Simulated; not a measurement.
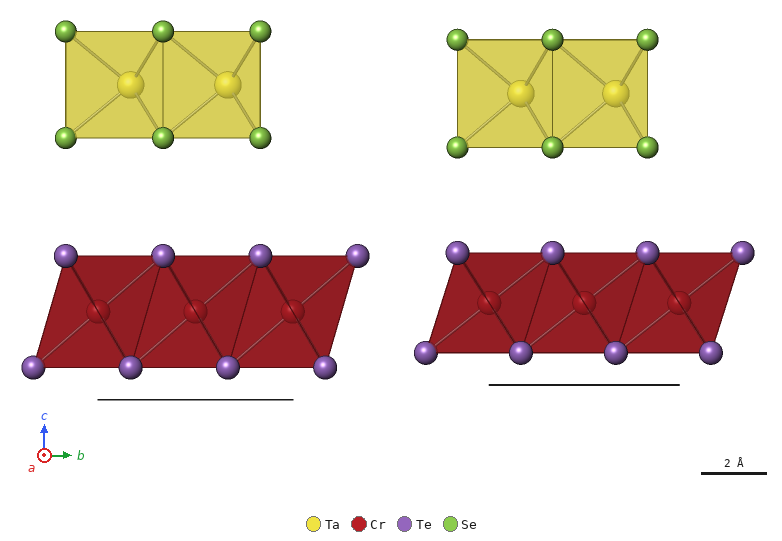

Two geometries of a free-standing layer of TaCrTe2Se2 (a generated structure, set up in P3m1) (coarse preliminary run), drawn at one scale. One is the start of a relaxation, the other its converged end. A polyhedral model of the 1 × 2 repeat of the cell, outlined in the plane, without the vacuum, seen along the a axis.

The calculation used an electronic-structure code, DFT PBE+D3(BJ), scalar-relativistic, plane waves, PAW. Set-up: plane-wave cutoff 420 eV; k-point mesh 6 × 6 × 1; occupations gaussian; smearing width 0.1 eV; collinear spin; cell and atoms relaxed; force threshold 0.04 eV/Å; at most 70 steps.

Question: Which one is relaxed?

Answer: The left one is the relaxed one. A Te atom moves most relative to the cell and the layer's centre: 0.46 Å along the normal (−c). By element the largest moves are Te 0.46 Å, Se 0.29 Å, Ta 0.27 Å, Cr 0.27 Å. In the plane the drawn cell goes a 3.417 → 3.498 Å (+2.4 %), b 6.834 → 6.997 Å (+2.4 %). Among the contacts that change: Se–Te 3.285 → 3.675 Å, Cr–Te 2.513 → 2.668 Å, Se–Ta 2.590 → 2.617 Å. Among the angles between lasting bonds that change: Te–Cr–Te 94.3° → 97.9°, Cr–Te–Cr 85.7° → 82.2°, Te–Cr–Te 85.7° → 82.2°. Over 8 accepted moves (10 points after the start) the energy falls by 140 meV per atom. Largest force component: 2.3 eV/Å at the start, 0.004 eV/Å at the end. The line search rejected the trial step at point 2 of the run. At 1 point the geometry stayed and the basis and grid were re-selected for the new cell (energy shift of 0.3 meV per atom at most each time). The program noted that it reset the height of the cell. The run may lie on a higher electronic state than the lowest, so the end point isn't shown to be the ground-state structure. Cost: 18 min on 1 thread of Intel(R) Xeon(R) Processor @ 2.70GHz, on a shared host, peak memory 0.9 GiB.
